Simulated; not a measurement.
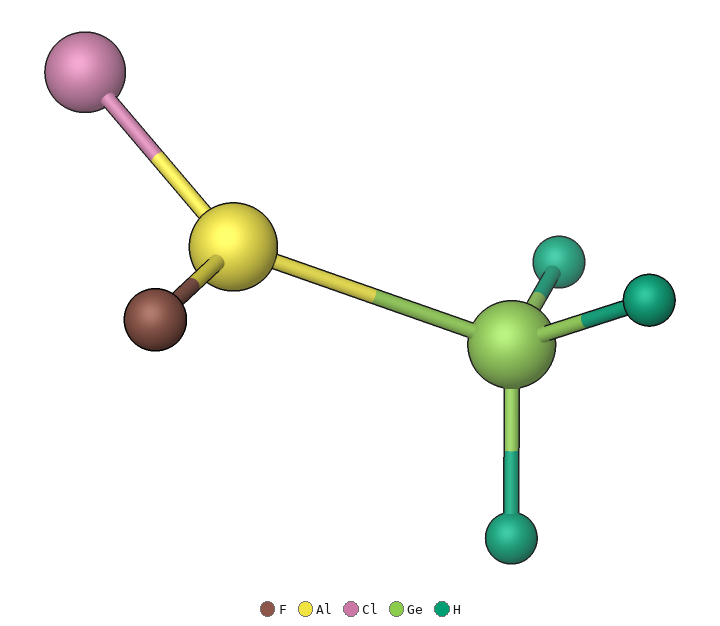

Charge +1, doublet. Geometry: the geometry of the neutral molecule. Method: UKS B3LYP-D4/def2-TZVPP.

### Estimate the dispersion correction.

−20.6 kJ/mol.

### Estimate the ⟨S²⟩ of the determinant.

0.754.

The B3LYP-D4/def2-TZVPP run behind this (7 atoms in its input) took 11 s (wall time) on 2 threads of AMD EPYC 7R13. The host was shared, and the program was a development build.
